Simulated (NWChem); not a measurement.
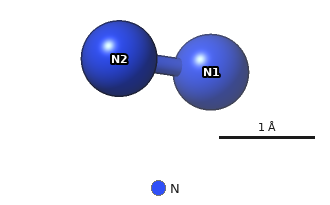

Figure 1. The structure as given in the input (ball-and-stick view, seen at a tilt; atoms are numbered from 1 in the order of the input). Bond lengths as drawn: N–N 1.09 Å.

# N2: single-point calculation (part 1 of 2)

The run: single-point calculation of N2. Method and program: B97-D/6-31+G*, RKS, dispersion own D2 (NWChem 7.3.0).

**Input**
```
start job
title "N2 B97-D"
memory total 2200 mb
geometry units angstroms noautosym nocenter noautoz
N     -2.257190    -1.090530    -3.033690
N     -1.756220    -1.976520    -2.644840
bqC     -0.613240    -0.263200    -0.297160
bqC      0.641260     0.173900     0.303540
bqO     -0.348640     1.110300    -0.079760
bqH     -0.627940    -0.575000    -1.338360
bqH     -1.387140    -0.693400     0.333440
bqH      0.788260     0.064500     1.375040
bqH      1.547460     0.182900    -0.296760
end
basis spherical bse
N library 6-31+G*
bqC library C 6-31+G*
bqO library O 6-31+G*
bqH library H 6-31+G*
end
dft
xc becke97-d
grid fine
convergence energy 1e-08
maxiter 100
mulliken
noprint "final vectors analysis"
end
task dft energy
```

Machine: 1 thread of AMD EPYC (Zen 5), 16 GiB of memory available, shared host.

Launched with:
```bash
nwchem job.nw > job.out
```

**What the program printed**
```
Northwest Computational Chemistry Package (NWChem) 7.3.0
             --------------------------------------------------------

           Job information
           ---------------

    nwchem branch   = 7.3.0
    use scalapack   = T
    input           = job.nw
    prefix          = job.
    data base       = ./job.db
    status          = startup
    nproc           =        1

           Memory information
           ------------------

    heap     =     72089598 doubles =      550.0 Mbytes
    stack    =     72089595 doubles =      550.0 Mbytes
    global   =    144179200 doubles =     1100.0 Mbytes (distinct from heap & stack)
    total    =    288358393 doubles =     2200.0 Mbytes
    verify   = yes
    hardfail = no

           Directory information
           ---------------------

  0 permanent = .
  0 scratch   = .

                                NWChem Input Module
                                -------------------

                                     N2 B97-D
                                     --------

 Scaling coordinates for geometry "geometry" by  1.889725989
 (inverse scale =  0.529177249)

                             Geometry "geometry" -> ""
                             -------------------------

 Output coordinates in angstroms (scale by  1.889725989 to convert to a.u.)

  No.       Tag          Charge          X              Y              Z
 ---- ---------------- ---------- -------------- -------------- --------------
    1 N                    7.0000    -2.25719000    -1.09053000    -3.03369000
    2 N                    7.0000    -1.75622000    -1.97652000    -2.64484000
    3 bqC                  0.0000    -0.61324000    -0.26320000    -0.29716000
    4 bqC                  0.0000     0.64126000     0.17390000     0.30354000
    5 bqO                  0.0000    -0.34864000     1.11030000    -0.07976000
    6 bqH                  0.0000    -0.62794000    -0.57500000    -1.33836000
    7 bqH                  0.0000    -1.38714000    -0.69340000     0.33344000
    8 bqH                  0.0000     0.78826000     0.06450000     1.37504000
    9 bqH                  0.0000     1.54746000     0.18290000    -0.29676000

      Atomic Mass
      -----------

      N                 14.003070

 Effective nuclear repulsion energy (a.u.)      23.7981828847

            Nuclear Dipole moment (a.u.)
            ----------------------------
        X                 Y               Z
 ---------------- ---------------- ----------------
   -53.0897162588   -40.5711886529   -75.1160600255

            XYZ format geometry
            -------------------
     9
 geometry
 N                    -2.25719000    -1.09053000    -3.03369000
 N                    -1.75622000    -1.97652000    -2.64484000
 bqC                  -0.61324000    -0.26320000    -0.29716000
 bqC                   0.64126000     0.17390000     0.30354000
 bqO                  -0.34864000     1.11030000    -0.07976000
 bqH                  -0.62794000    -0.57500000    -1.33836000
 bqH                  -1.38714000    -0.69340000     0.33344000
 bqH                   0.78826000     0.06450000     1.37504000
 bqH                   1.54746000     0.18290000    -0.29676000

 ==============================================================================
                                internuclear distances
 ------------------------------------------------------------------------------
       center one      |      center two      | atomic units |  angstroms
 ------------------------------------------------------------------------------
    2 N                |   1 N                |     2.05898  |     1.08957
    4 bqC              |   3 bqC              |     2.75516  |     1.45797
    5 bqO              |   3 bqC              |     2.67500  |     1.41555
    5 bqO              |   4 bqC              |     2.67492  |     1.41551
    6 bqH              |   1 N                |     4.54885  |     2.40715
    6 bqH              |   2 N                |     4.20190  |     2.22355
    6 bqH              |   3 bqC              |     2.05410  |     1.08698
    6 bqH              |   4 bqC              |     4.16921  |     2.20625
    6 bqH              |   5 bqO              |     4.00975  |     2.12187
    7 bqH              |   3 bqC              |     2.05420  |     1.08704
    7 bqH              |   4 bqC              |     4.16920  |     2.20624
    7 bqH              |   5 bqO              |     4.00985  |     2.12192
    7 bqH              |   6 bqH              |     3.47695  |     1.83992
    8 bqH              |   3 bqC              |     4.16934  |     2.20632
    8 bqH              |   4 bqC              |     2.05424  |     1.08706
    8 bqH              |   5 bqO              |     4.00991  |     2.12195
    8 bqH              |   6 bqH              |     5.90887  |     3.12684
    8 bqH              |   7 bqH              |     4.77757  |     2.52818
    9 bqH              |   3 bqC              |     4.16925  |     2.20627
    9 bqH              |   4 bqC              |     2.05419  |     1.08703
    9 bqH              |   5 bqO              |     4.00976  |     2.12188
    9 bqH              |   6 bqH              |     4.77757  |     2.52818
    9 bqH              |   7 bqH              |     5.90881  |     3.12681
    9 bqH              |   8 bqH              |     3.47695  |     1.83992
 ------------------------------------------------------------------------------
                         number of included internuclear distances:         24
 ==============================================================================

 ==============================================================================
                                 internuclear angles
 ------------------------------------------------------------------------------
        center 1       |       center 2       |       center 3       |  degrees
 ------------------------------------------------------------------------------
    1 N                |   2 N                |   6 bqH              |    86.01
    1 N                |   2 N                |   6 bqH              |    86.01
    3 bqC              |   5 bqO              |   4 bqC              |    61.99
    4 bqC              |   3 bqC              |   6 bqH              |   119.49
    4 bqC              |   3 bqC              |   7 bqH              |   119.49
    3 bqC              |   4 bqC              |   8 bqH              |   119.49
    3 bqC              |   4 bqC              |   9 bqH              |   119.49
    5 bqO              |   3 bqC              |   6 bqH              |   115.34
    5 bqO              |   3 bqC              |   7 bqH              |   115.34
    3 bqC              |   5 bqO              |   8 bqH              |    74.17
    3 bqC              |   5 bqO              |   9 bqH              |    74.17
    6 bqH              |   3 bqC              |   7 bqH              |   115.63
    6 bqH              |   3 bqC              |   8 bqH              |   141.00
    6 bqH              |   3 bqC              |   9 bqH              |    94.10
    7 bqH              |   3 bqC              |   8 bqH              |    94.09
    7 bqH              |   3 bqC              |   9 bqH              |   141.00
    3 bqC              |   9 bqH              |   8 bqH              |    65.36
    4 bqC              |   5 bqO              |   3 bqC              |    61.99
    4 bqC              |   3 bqC              |   6 bqH              |   119.49
    4 bqC              |   3 bqC              |   7 bqH              |   119.49
    3 bqC              |   4 bqC              |   8 bqH              |   119.49
    3 bqC              |   4 bqC              |   9 bqH              |   119.49
    4 bqC              |   5 bqO              |   6 bqH              |    74.17
    4 bqC              |   5 bqO              |   7 bqH              |    74.17
    5 bqO              |   4 bqC              |   8 bqH              |   115.34
    5 bqO              |   4 bqC              |   9 bqH              |   115.34
    4 bqC              |   7 bqH              |   6 bqH              |    65.36
    6 bqH              |   4 bqC              |   8 bqH              |   141.00
    6 bqH              |   4 bqC              |   9 bqH              |    94.09
    7 bqH              |   4 bqC              |   8 bqH              |    94.09
    7 bqH              |   4 bqC              |   9 bqH              |   141.00
    8 bqH              |   4 bqC              |   9 bqH              |   115.62
    3 bqC              |   5 bqO              |   4 bqC              |    61.99
    5 bqO              |   3 bqC              |   6 bqH              |   115.34
    5 bqO              |   3 bqC              |   7 bqH              |   115.34
    3 bqC              |   5 bqO              |   8 bqH              |    74.17
    3 bqC              |   5 bqO              |   9 bqH              |    74.17
    4 bqC              |   5 bqO              |   6 bqH              |    74.17
    4 bqC              |   5 bqO              |   7 bqH              |    74.17
    5 bqO              |   4 bqC              |   8 bqH              |   115.34
    5 bqO              |   4 bqC              |   9 bqH              |   115.34
    5 bqO              |   6 bqH              |   7 bqH              |    64.31
    6 bqH              |   5 bqO              |   8 bqH              |    94.92
    6 bqH              |   5 bqO              |   9 bqH              |    73.13
    7 bqH              |   5 bqO              |   8 bqH              |    73.13
    7 bqH              |   5 bqO              |   9 bqH              |    94.92
    5 bqO              |   9 bqH              |   8 bqH              |    64.31
    6 bqH              |   2 N                |   1 N                |    86.01
    1 N                |   6 bqH              |   3 bqC              |   138.18
    1 N                |   6 bqH              |   4 bqC              |   170.47
    1 N                |   6 bqH              |   5 bqO              |   132.61
    1 N                |   6 bqH              |   7 bqH              |   110.30
    1 N                |   6 bqH              |   8 bqH              |   164.05
    1 N                |   6 bqH              |   9 bqH              |   159.51
    2 N                |   6 bqH              |   3 bqC              |   138.63
    2 N                |   6 bqH              |   4 bqC              |   160.58
    2 N                |   6 bqH              |   5 bqO              |   156.34
    2 N                |   6 bqH              |   7 bqH              |   106.50
    2 N                |   6 bqH              |   8 bqH              |   150.30
    2 N                |   6 bqH              |   9 bqH              |   150.19
    6 bqH              |   3 bqC              |   4 bqC              |   119.49
    6 bqH              |   3 bqC              |   5 bqO              |   115.34
    6 bqH              |   3 bqC              |   7 bqH              |   115.63
    6 bqH              |   3 bqC              |   8 bqH              |   141.00
    6 bqH              |   3 bqC              |   9 bqH              |    94.10
    6 bqH              |   5 bqO              |   4 bqC              |    74.17
    6 bqH              |   7 bqH              |   4 bqC              |    65.36
    6 bqH              |   4 bqC              |   8 bqH              |   141.00
    6 bqH              |   4 bqC              |   9 bqH              |    94.09
    5 bqO              |   6 bqH              |   7 bqH              |    64.31
    6 bqH              |   5 bqO              |   8 bqH              |    94.92
    6 bqH              |   5 bqO              |   9 bqH              |    73.13
    6 bqH              |   7 bqH              |   8 bqH              |    90.00
    7 bqH              |   6 bqH              |   9 bqH              |    90.00
    6 bqH              |   9 bqH              |   8 bqH              |    90.00
    7 bqH              |   3 bqC              |   4 bqC              |   119.49
    7 bqH              |   3 bqC              |   5 bqO              |   115.34
    7 bqH              |   3 bqC              |   6 bqH              |   115.63
    7 bqH              |   3 bqC              |   8 bqH              |    94.09
    7 bqH              |   3 bqC              |   9 bqH              |   141.00
    7 bqH              |   5 bqO              |   4 bqC              |    74.17
    4 bqC              |   7 bqH              |   6 bqH              |    65.36
    7 bqH              |   4 bqC              |   8 bqH              |    94.09
    7 bqH              |   4 bqC              |   9 bqH              |   141.00
    7 bqH              |   6 bqH              |   5 bqO              |    64.31
    7 bqH              |   5 bqO              |   8 bqH              |    73.13
    7 bqH              |   5 bqO              |   9 bqH              |    94.92
```

The NWChem run behind this (2 atoms in its input) took 8.7 s of wall time on one thread of AMD EPYC 9R45 (Zen 5). The machine was shared with other jobs, which can slow a run.
